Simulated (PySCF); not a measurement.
## Single-point calculation of SiHF

The run: single-point calculation of SiHF. Method and program: B3LYP/def2-TZVPP, RKS, dispersion D4 (PySCF 2.14.0).

The geometry was optimised with PBE0-D4/def2-TZVP.

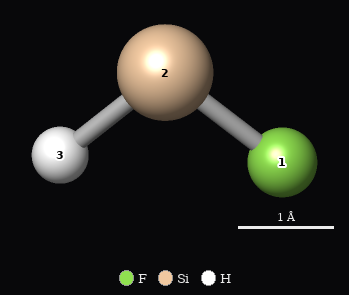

Fig. 1: The structure as given in the input (ball-and-stick view, seen at an oblique angle; atoms are numbered from 1 in the order of the input). Bond lengths as drawn: F–Si 1.61 Å and H–Si 1.54 Å.

Input (calc.py)
```python
from pyscf import gto, dft

molecule = gto.M(
    atom='mol.xyz',
    verbose=3,
    charge=0,
    max_memory=1860,
    basis='def2-tzvpp',
)

mf = dft.RKS(molecule, xc='b3lyp')
mf.conv_tol = 1e-10
mf.grids.level = 5
mf.disp = 'd4'
mf.kernel()
if not mf.converged:
    mf = mf.newton().run(mf.mo_coeff, mf.mo_occ)

energy = mf.e_tot
print('Final energy', energy)
```

File mol.xyz
```
3

F     -1.062493     0.040960    -0.625509
Si     0.191823     0.624226     0.202704
H      0.875136    -0.733558     0.453748
```

Hardware: 1 thread of Arm Neoverse V2, 24 GiB of memory available, shared host.

Run as:
```bash
OMP_NUM_THREADS=1 python calc.py
```

The program's output
```
converged SCF energy = -390.0116177874
Final energy -390.0116177874004
```

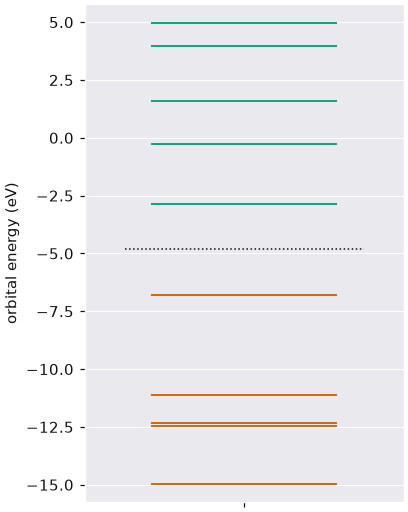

Fig. 2: Orbital energies near the frontier; the dotted line parts filled from empty levels, and levels within 0.02 eV of each other stand side by side. Highest filled −6.80 eV, lowest empty −2.86 eV, 3.94 eV apart.

Key numbers

| quantity | value |
| --- | --- |
| outcome | converged |
| total energy | −390.011618 hartree |
| dispersion energy | −0.001647 hartree |
| basis functions | 87 |
| HOMO | −6.80 eV |
| LUMO | −2.86 eV |
| dipole moment | 1.00 D |
| wall time | 6.6 s |
| peak memory | 0.41 GiB |
